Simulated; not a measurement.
## Geometry relaxation of SnH$_{3}$BrCl$_{2}$O$_{2}$ (part 1 of 2)

The run: geometry relaxation of SnH$_{3}$BrCl$_{2}$O$_{2}$. Method and program: RKS PBE0-D4/def2-SVP.

The input holds or restrains some coordinates. It belongs to a series of runs on one base structure; here: pulled along the bonds that form and break, towards end B.

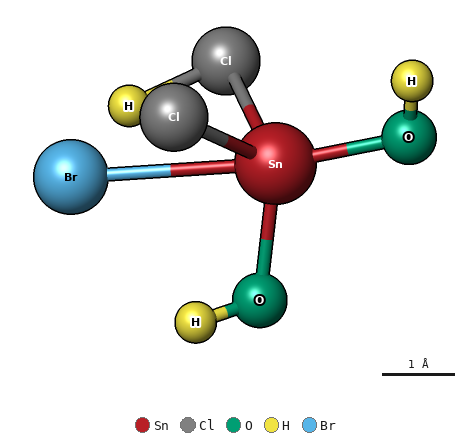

**Figure 1.** The starting structure (ball-and-stick view, seen at a tilt). Sticks mark near contacts. Bond lengths as drawn: Br–Sn 2.89 Å, Cl–H 1.62 Å, Cl–Sn 2.41 to 2.76 Å, H–O 1.01 Å and O–Sn 1.96 Å.

Input:
```yaml
crystal:
  periodic: [false, false, false]
  atoms:
    - { symbol: Sn, position_ang: [0.0, 0.0, 0.0] }
    - { symbol: Cl, position_ang: [0.0, 0.0, 2.76] }
    - { symbol: O, position_ang: [1.8483, 0.0, -0.6527] }
    - { symbol: H, position_ang: [2.1646, -0.9521, -0.7693] }
    - { symbol: O, position_ang: [-0.9232, 1.5994, -0.6527] }
    - { symbol: H, position_ang: [-1.881, 1.3686, -0.8751] }
    - { symbol: Cl, position_ang: [-1.1351, -1.9666, -0.8025] }
    - { symbol: Br, position_ang: [-2.6985, -0.4895, 0.9113] }
    - { symbol: H, position_ang: [-1.515, -0.2748, 2.2648] }
basis:
  gaussian: { orbitals: def2-SVP }
hamiltonian:
  xc: pbe0
  dispersion: d4
relax:
  f_tol: 0.15
  max_steps: 25
  restrain:
    - { distance: [0, 7], at: 2.59, k: 30.0 }
    - { distance: [8, 1], at: 1.37, k: 30.0 }
    - { distance: [0, 1], at: 3.61, k: 30.0 }
    - { distance: [8, 7], at: 2.75, k: 30.0 }
```

Run as:
```bash
dft run input.yaml --threads 4 --pin off --max-ram 5120MiB --backend cpu --events-out ev --progress --plain --runs-dir out
```

The program's output:
```
The last accepted step is kept in [file] (removed where the run ends without a failure and the disk answers)
Engine: dft, aarch64-unknown-linux-gnu
Functional definition: PBE0
  parameter a = 0.25
  parameter kappa = 0.804
  parameter beta = 0.06672455060314922
  exchange = (1 - a)*pbe_x(kappa = kappa, mu = beta*pi^2/3) + a*exact_x
  correlation = pbe_c(beta = beta)
1482 factors; integrals over basis functions are off by at most 2.7e-4 eV
mean field evaluation 1: about -105017.6724 eV, gradient 6.8e1 eV
mean field evaluation 2: about -104970.5793 eV, gradient 1.6e2 eV
mean field evaluation 4: about -105026.3306 eV, gradient 1.4e1 eV
mean field evaluation 8: about -105026.7619 eV, gradient 4.0e-1 eV
mean field evaluation 16: about -105026.7624 eV, gradient 1.1e-4 eV
mean field -105026.76237363 eV, -3859.6623275344 hartree, gradient 3.5e-5 eV, S^2 0.000000; 0 other end points of the search recorded, 0 dependent functions left out
the calculation of the forces begins
reference -105026.76240257 eV, -3859.6623285979 hartree; 55, 55 occupied and 82, 82 virtual orbitals, 1482 factors
relax step   1: F+E_penalty+E_count = -105027.05240705 eV  Δ(F+E_penalty+E_count) = +0.000e0 eV  max|allowed force component| = 2.914e0 eV/Å  E_restraint = 26.33888929 eV  max|allowed force component, restraints' pulls added| = 2.501e1 eV/Å  Δτ_max = 0.0000 Å  (32 SCF iters, accepted)
  distance Sn 0 - Br 7 = 2.8900 Å
  distance H 8 - Cl 1 = 1.6174 Å
  distance Sn 0 - Cl 1 = 2.7600 Å
  distance H 8 - Br 7 = 1.8107 Å
these checks for a lower state are left out or cut short: starts, cluster_reference, orbital_swaps, neighbouring_geometries, increment
1482 factors; integrals over basis functions are off by at most 6.1e-4 eV
mean field -105026.49652795 eV, -3859.6525578858 hartree, gradient 2.6e-5 eV, S^2 0.000000; 0 other end points of the search recorded, 0 dependent functions left out
[... from here on the field's lines of each further geometry are left out, up to the last ...]
relax step   2: F+E_penalty+E_count = -105026.77932128 eV  Δ(F+E_penalty+E_count) = +2.731e-1 eV  max|allowed force component| = 2.397e0 eV/Å  E_restraint = 10.98054905 eV  max|allowed force component, restraints' pulls added| = 1.564e1 eV/Å  Δτ_max = 0.1994 Å  (40 SCF iters, accepted)
relax step   3: F+E_penalty+E_count = -105026.88070452 eV  Δ(F+E_penalty+E_count) = -1.014e-1 eV  max|allowed force component| = 2.797e0 eV/Å  E_restraint = 3.01934996 eV  max|allowed force component, restraints' pulls added| = 7.932e0 eV/Å  Δτ_max = 0.1948 Å  (36 SCF iters, accepted)
relax step   4: F+E_penalty+E_count = -105027.51976860 eV  Δ(F+E_penalty+E_count) = -6.391e-1 eV  max|allowed force component| = 1.573e0 eV/Å  E_restraint = 0.32415589 eV  max|allowed force component, restraints' pulls added| = 2.450e0 eV/Å  Δτ_max = 0.1950 Å  (33 SCF iters, accepted)
relax step   5: F+E_penalty+E_count = -105028.09076073 eV  Δ(F+E_penalty+E_count) = -5.710e-1 eV  max|allowed force component| = 8.923e-1 eV/Å  E_restraint = 0.04749702 eV  max|allowed force component, restraints' pulls added| = 6.996e-1 eV/Å  Δτ_max = 0.1947 Å  (33 SCF iters, accepted)
relax step   6: F+E_penalty+E_count = -105028.48889831 eV  Δ(F+E_penalty+E_count) = -3.981e-1 eV  max|allowed force component| = 1.286e0 eV/Å  E_restraint = 0.01663696 eV  max|allowed force component, restraints' pulls added| = 1.286e0 eV/Å  Δτ_max = 0.1947 Å  (31 SCF iters, accepted)
relax step   7: F+E_penalty+E_count = -105028.73564381 eV  Δ(F+E_penalty+E_count) = -2.467e-1 eV  max|allowed force component| = 1.290e0 eV/Å  E_restraint = 0.01617876 eV  max|allowed force component, restraints' pulls added| = 1.050e0 eV/Å  Δτ_max = 0.1998 Å  (32 SCF iters, accepted)
relax step   8: F+E_penalty+E_count = -105028.92931738 eV  Δ(F+E_penalty+E_count) = -1.937e-1 eV  max|allowed force component| = 1.461e0 eV/Å  E_restraint = 0.01050279 eV  max|allowed force component, restraints' pulls added| = 8.735e-1 eV/Å  Δτ_max = 0.1948 Å  (31 SCF iters, accepted)
relax step   9: F+E_penalty+E_count = -105029.04944498 eV  Δ(F+E_penalty+E_count) = -1.201e-1 eV  max|allowed force component| = 1.308e0 eV/Å  E_restraint = 0.01831629 eV  max|allowed force component, restraints' pulls added| = 4.898e-1 eV/Å  Δτ_max = 0.1990 Å  (31 SCF iters, accepted)
relax step  10: F+E_penalty+E_count = -105029.10923617 eV  Δ(F+E_penalty+E_count) = -5.979e-2 eV  max|allowed force component| = 1.211e0 eV/Å  E_restraint = 0.02578350 eV  max|allowed force component, restraints' pulls added| = 2.713e-1 eV/Å  Δτ_max = 0.1988 Å  (31 SCF iters, accepted)
relax step  11: F+E_penalty+E_count = -105029.12073277 eV  Δ(F+E_penalty+E_count) = -1.150e-2 eV  max|allowed force component| = 1.171e0 eV/Å  E_restraint = 0.02967456 eV  max|allowed force component, restraints' pulls added| = 1.132e0 eV/Å  Δτ_max = 0.1997 Å  (32 SCF iters, accepted)
relax step  12: F+E_penalty+E_count = -105029.13979035 eV  Δ(F+E_penalty+E_count) = -1.906e-2 eV  max|allowed force component| = 1.223e0 eV/Å  E_restraint = 0.02631305 eV  max|allowed force component, restraints' pulls added| = 8.143e-1 eV/Å  Δτ_max = 0.1956 Å  (31 SCF iters, accepted)
relax step  13: F+E_penalty+E_count = -105029.15181166 eV  Δ(F+E_penalty+E_count) = -1.202e-2 eV  max|allowed force component| = 1.062e0 eV/Å  E_restraint = 0.03510193 eV  max|allowed force component, restraints' pulls added| = 9.803e-1 eV/Å  Δτ_max = 0.1612 Å  (32 SCF iters, accepted)
relax step  14: F+E_penalty+E_count = -105029.17189343 eV  Δ(F+E_penalty+E_count) = -2.008e-2 eV  max|allowed force component| = 1.102e0 eV/Å  E_restraint = 0.02993149 eV  max|allowed force component, restraints' pulls added| = 5.801e-1 eV/Å  Δτ_max = 0.1809 Å  (31 SCF iters, accepted)
relax step  15: F+E_penalty+E_count = -105029.17090654 eV  Δ(F+E_penalty+E_count) = +9.869e-4 eV  max|allowed force component| = 1.352e0 eV/Å  E_restraint = 0.01941166 eV  max|allowed force component, restraints' pulls added| = 7.006e-1 eV/Å  Δτ_max = 0.1329 Å  (32 SCF iters, accepted)
relax step  16: F+E_penalty+E_count = -105029.19907507 eV  Δ(F+E_penalty+E_count) = -2.817e-2 eV  max|allowed force component| = 1.057e0 eV/Å  E_restraint = 0.03288051 eV  max|allowed force component, restraints' pulls added| = 2.004e-1 eV/Å  Δτ_max = 0.1513 Å  (31 SCF iters, accepted)
relax step  17: F+E_penalty+E_count = -105029.21082531 eV  Δ(F+E_penalty+E_count) = -1.175e-2 eV  max|allowed force component| = 9.435e-1 eV/Å  E_restraint = 0.04271230 eV  max|allowed force component, restraints' pulls added| = 6.235e-1 eV/Å  Δτ_max = 0.1765 Å  (31 SCF iters, accepted)
relax step  18: F+E_penalty+E_count = -105029.22326010 eV  Δ(F+E_penalty+E_count) = -1.243e-2 eV  max|allowed force component| = 9.428e-1 eV/Å  E_restraint = 0.03914762 eV  max|allowed force component, restraints' pulls added| = 1.921e-1 eV/Å  Δτ_max = 0.0682 Å  (33 SCF iters, accepted)
relax step  19: F+E_penalty+E_count = -105029.22818557 eV  Δ(F+E_penalty+E_count) = -4.925e-3 eV  max|allowed force component| = 9.506e-1 eV/Å  E_restraint = 0.03874478 eV  max|allowed force component, restraints' pulls added| = 1.858e-1 eV/Å  Δτ_max = 0.0394 Å  (33 SCF iters, accepted)
relax step  20: F+E_penalty+E_count = -105029.23490708 eV  Δ(F+E_penalty+E_count) = -6.722e-3 eV  max|allowed force component| = 1.208e0 eV/Å  E_restraint = 0.03467516 eV  max|allowed force component, restraints' pulls added| = 6.249e-1 eV/Å  Δτ_max = 0.1927 Å  (32 SCF iters, accepted)
relax step  21: F+E_penalty+E_count = -105029.26291080 eV  Δ(F+E_penalty+E_count) = -2.800e-2 eV  max|allowed force component| = 1.121e0 eV/Å  E_restraint = 0.03393255 eV  max|allowed force component, restraints' pulls added| = 4.130e-1 eV/Å  Δτ_max = 0.0892 Å  (32 SCF iters, accepted)
relax step  22: F+E_penalty+E_count = -105029.29660218 eV  Δ(F+E_penalty+E_count) = -3.369e-2 eV  max|allowed force component| = 1.062e0 eV/Å  E_restraint = 0.03348982 eV  max|allowed force component, restraints' pulls added| = 2.096e-1 eV/Å  Δτ_max = 0.1398 Å  (32 SCF iters, accepted)
the calculation of the forces begins
reference -105029.05207271 eV, -3859.7464724236 hartree; 55, 55 occupied and 82, 82 virtual orbitals, 1482 factors
relax step  23: F+E_penalty+E_count = -105029.32459809 eV  Δ(F+E_penalty+E_count) = -2.800e-2 eV  max|allowed force component| = 1.042e0 eV/Å  E_restraint = 0.03273763 eV  max|allowed force component, restraints' pulls added| = 1.494e-1 eV/Å  Δτ_max = 0.1362 Å  (32 SCF iters, accepted)
  distance Sn 0 - Br 7 = 2.5670 Å
  distance H 8 - Cl 1 = 1.3312 Å
  distance Sn 0 - Cl 1 = 3.6220 Å
  distance H 8 - Br 7 = 2.7514 Å
1482 factors; integrals over basis functions are off by at most 1.3e-3 eV
mean field evaluation 192: about -105029.0520 eV, gradient 2.0e-5 eV
```

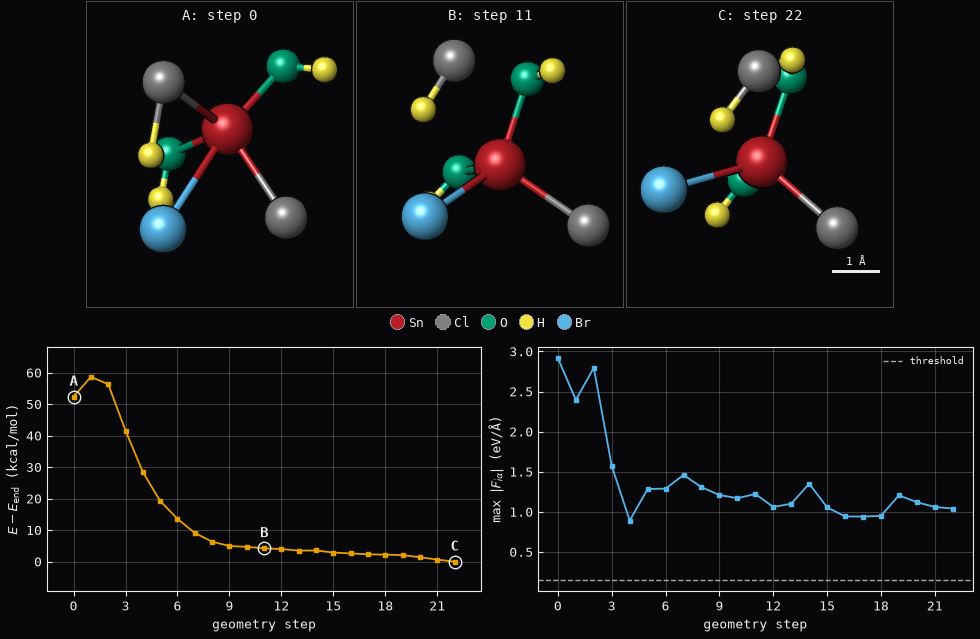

**Figure 2.** Frames of the restrained relaxation (ball-and-stick view, seen at a tilt) above the curves, on which the letters mark them (the first geometry is step 0 here and step 1 in the log).

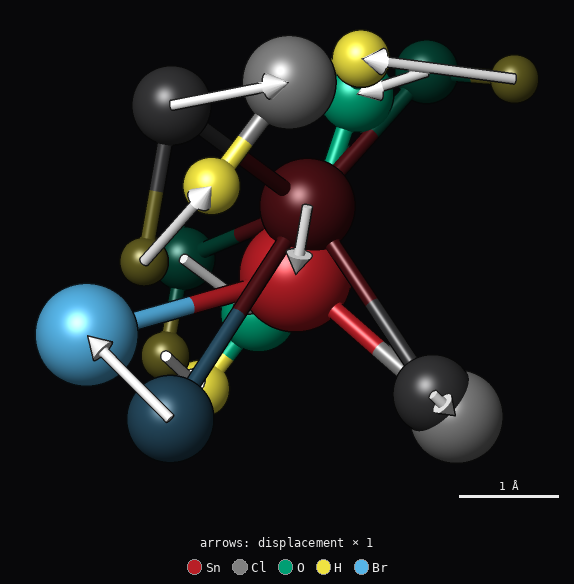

**Figure 3.** Start (faint) and end (solid) with the displacements as white arrows, at true length (ball-and-stick view, seen at a tilt). The two geometries are laid on each other by the best rigid fit. The atom that moves furthest after the best rigid fit is H4 (1.75 Å). By element the largest moves are H 1.75 Å, Cl 1.35 Å, Br 1.24 Å, O 1.23 Å, Sn 0.78 Å. Distances before and after: Sn1–Cl2 2.760 → 3.622 Å, Sn1–Br8 2.890 → 2.567 Å, Cl2–H9 1.617 → 1.331 Å, Sn1–Cl7 2.408 → 2.333 Å. Bonds break: Sn1–Cl2 (2.76 → 3.62 Å). Among the angles that change: O3–Sn1–Br8 170.2° → 120.3°, Cl7–Sn1–Br8 61.7° → 104.8°, O5–Sn1–Br8 78.7° → 106.3°. After 22 geometry steps the energy has fallen by 52.4 kcal/mol. The largest force component goes from 2.9 to 1 eV/Å. (Atoms are counted from 1 in the order of the input.)

```
mean field -105029.05204330 eV, -3859.7464713427 hartree, gradient 1.8e-5 eV, S^2 0.000000; 1 other end points of the search recorded, 0 dependent functions left out
the calculation of the forces begins
reference -105029.05207271 eV, -3859.7464724236 hartree; 55, 55 occupied and 82, 82 virtual orbitals, 1482 factors
Total energy: -105029.32462751 eV, -3859.7564886277 hartree
Atom 0 at    -0.612368     0.043244    -0.442934 Å, force    -0.576228     0.136083     0.159653 eV/Å
Atom 1 at     0.652807    -1.097980     2.753298 Å, force    -1.035182    -0.203954     0.270366 eV/Å
Atom 2 at     1.250836     0.394270    -0.001872 Å, force    -0.024604     0.038094     0.037773 eV/Å
Atom 3 at     1.488636    -0.070137     0.813644 Å, force    -0.009185     0.030044    -0.002019 eV/Å
Atom 4 at    -0.960326     1.343830    -1.860710 Å, force    -0.038854     0.021274    -0.023255 eV/Å
Atom 5 at    -1.903177     1.510602    -1.988730 Å, force     0.020757    -0.028446     0.011496 eV/Å
Atom 6 at    -0.930627    -2.133644    -1.218562 Å, force     0.023419     0.018576     0.063366 eV/Å
Atom 7 at    -2.448638     0.388482     1.317318 Å, force     0.597660    -0.126402    -0.397244 eV/Å
Atom 8 at    -0.677044    -1.093666     2.812349 Å, force     1.042216     0.114732    -0.120136 eV/Å
Dipole moment:    -0.327919    -0.062342     0.326636 e Å
```

Trajectory as extended XYZ (Å, eV, eV/Å), 23 frames, from step=1 to step=23:
```
9
Properties=species:S:1:pos:R:3:forces:R:3 step=1 energy=-105027.05241
Sn    0.0000    0.0000    0.0000   -1.7862  -0.7555   0.2257
Cl    0.0000    0.0000    2.7600   -0.2238  -0.0782  -1.3755
O     1.8483    0.0000   -0.6527    0.5108  -1.6919   0.1199
H     2.1646   -0.9521   -0.7693   -0.5869   1.7427   0.2504
O    -0.9232    1.5994   -0.6527   -0.8496  -0.0040  -0.6333
H    -1.8810    1.3686   -0.8751    1.7483   0.2273   0.7334
Cl   -1.1351   -1.9666   -0.8025    2.4439  -0.9046  -1.4791
Br   -2.6985   -0.4895    0.9113   -0.8944   1.4415   2.9139
H    -1.5150   -0.2748    2.2648   -0.3621   0.0228  -0.7554
9
Properties=species:S:1:pos:R:3:forces:R:3 step=2 energy=-105026.77932
Sn   -0.0867   -0.0273   -0.1450   -0.3949  -0.8365   0.6742
Cl   -0.0166   -0.0035    2.9265   -1.5171  -0.3116  -1.4744
O     1.8426   -0.0092   -0.6493   -0.4621  -0.9960   0.3391
H     2.1614   -0.9424   -0.7676   -0.4128   1.0552   0.2072
O    -0.9302    1.6102   -0.6637   -0.5507   0.9200  -0.9629
H    -1.8718    1.3709   -0.8698    0.8702   0.2759   0.5632
Cl   -1.1113   -1.9854   -0.8252    2.1563  -1.9952  -1.9842
Br   -2.7495   -0.4795    0.7708   -0.8252   1.6178   2.3968
H    -1.3778   -0.2488    2.4071    1.1363   0.2704   0.2411
9
Properties=species:S:1:pos:R:3:forces:R:3 step=3 energy=-105026.88071
Sn   -0.1778   -0.0568   -0.2581    0.9169  -0.5146   0.8428
Cl   -0.0277   -0.0041    3.0625   -0.7533  -0.1797  -0.8839
O     1.8196   -0.0183   -0.6399   -1.2990  -0.4596   0.4373
H     2.1554   -0.9319   -0.7639   -0.3297   0.5232   0.1692
O    -0.9355    1.6314   -0.6833   -0.1977   1.3207  -1.0502
H    -1.8674    1.3790   -0.8622    0.1989   0.4218   0.3926
Cl   -1.0772   -2.0350   -0.8667    1.7388  -2.7966  -2.1196
Br   -2.7734   -0.4484    0.6373   -0.8280   1.5307   1.9154
H    -1.2559   -0.2309    2.5580    0.5531   0.1542   0.2963
```

A run of the PBE0-D4/def2-SVP relaxation behind this (9 atoms in its input) took 89 s of wall time on 4 threads of Arm Neoverse V1, with a peak memory of 0.45 GiB. The host was shared with other jobs. The program was a development build.
